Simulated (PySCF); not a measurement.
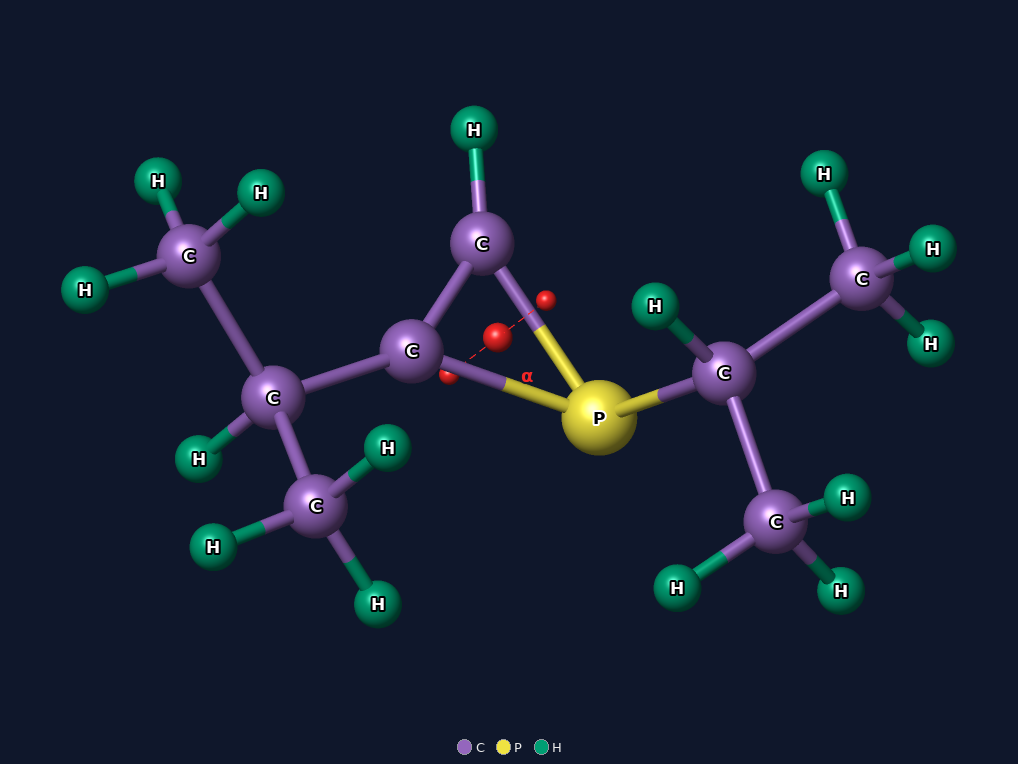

The small points mark where nucleus-independent chemical shifts (NICS) were computed: at the centre of each lettered ring and 1 Å above and below it. The computed structure is the end point of a GFN2-xTB optimisation. No frequency run is at hand to confirm it as a minimum. Level of theory: GIAO PBE0/pcSseg-1 NMR shielding, non-relativistic, gas phase (PySCF 2.14.0).

Give NICS(0), NICS(1) and the out-of-plane component NICS(1)zz for each ring (means of the two sides).

```tsv
ring	members	NICS(0)	NICS(1)	NICS(1)zz
α	C2P	−25.9	−7.8	−16.1
```

Values in ppm.

The geometry is semi-empirical. Around P such bond lengths and angles can be off by a tenth of an ångström or more and by several degrees, and values that hang on the shape move with them.

Timing: the PBE0/pcSseg-1 NMR shielding run behind this (24 atoms in its input) took 54 s of wall time on one thread of Arm Neoverse V1, with a peak memory of 0.98 GiB. The host was shared, so the time is rough.
